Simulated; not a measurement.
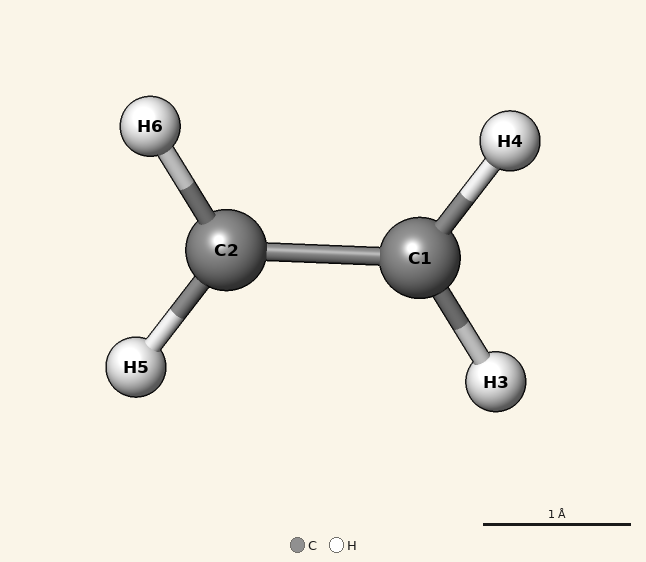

The atoms are numbered. The geometry was computed by an optimisation with PBE0-D4/def2-TZVP.

Which atoms are bonded, and how long are the bonds?

| bond | length (Å) |
| --- | --- |
| C1–C2 | 1.323 |
| C1–H3 | 1.085 |
| C1–H4 | 1.085 |
| C2–H5 | 1.085 |
| C2–H6 | 1.085 |

Run time: a run of the PBE0-D4/def2-TZVP relaxation behind this (6 atoms in its input) needed 2.1 s (wall time) on 4 threads of Arm Neoverse V2. The host was shared with other jobs. The program was a development build.
